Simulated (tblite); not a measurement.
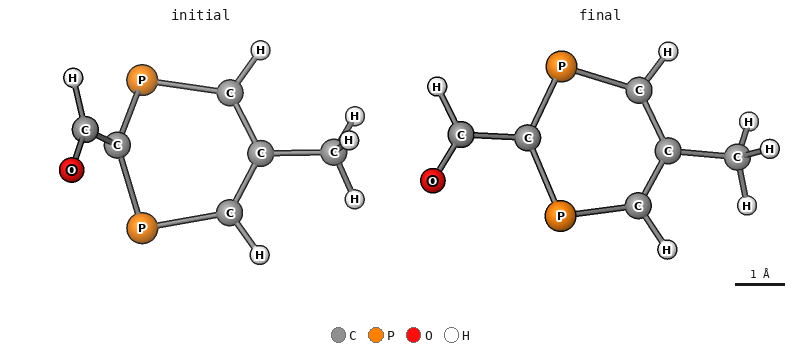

The structure of C6H6OP2 before (left) and after (right) a relaxation, at one scale.

A ball-and-stick model, seen at a tilt.

Level of theory: tblite 0.8.0, GFN2-xTB geometry optimisation, gas phase. 

Summarise the run.

Answer. After 71 geometry steps the energy has fallen by 184.5 kJ/mol. A P atom moves most after the best rigid fit: 1.17 Å. By element the largest moves are P 1.17 Å, O 1.10 Å, H 0.96 Å, C 0.61 Å. Among the contacts that change: C–P 1.837 → 1.729 Å, C–P 1.841 → 1.755 Å, C–P 1.829 → 1.745 Å, C–C 1.430 → 1.388 Å. Bond angles that change, for instance: P–C–P 116.8° → 130.9°, P–C–C 122.6° → 112.0°, C–P–C 96.3° → 102.9°. Among other motions, torsion angles change about C–P by about 65°, C–P by about 65°, C–P by about 30°.
